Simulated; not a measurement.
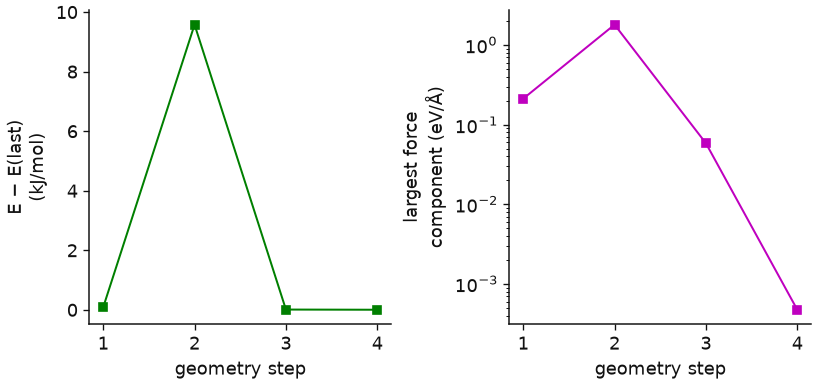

History of a geometry optimisation.

The run: BF3, by the program, RKS PBE0-D4/def2-TZVP.

### How did it end, and what did it gain?

The optimisation met its thresholds at geometry 4, counting the start as the first. The energy fell by about 0.081 kJ/mol from the first step to the last, with a rise at step 2. The largest force on an atom goes from about 0.21 eV/Å at the start to 5 × 10⁻⁴ eV/Å at the end, with a peak of 1.8 eV/Å at step 2.

Run time: the PBE0-D4/def2-TZVP relaxation behind this (4 atoms in its input) took 9 s of wall time on 2 threads (processor not recorded). The program was a development build.
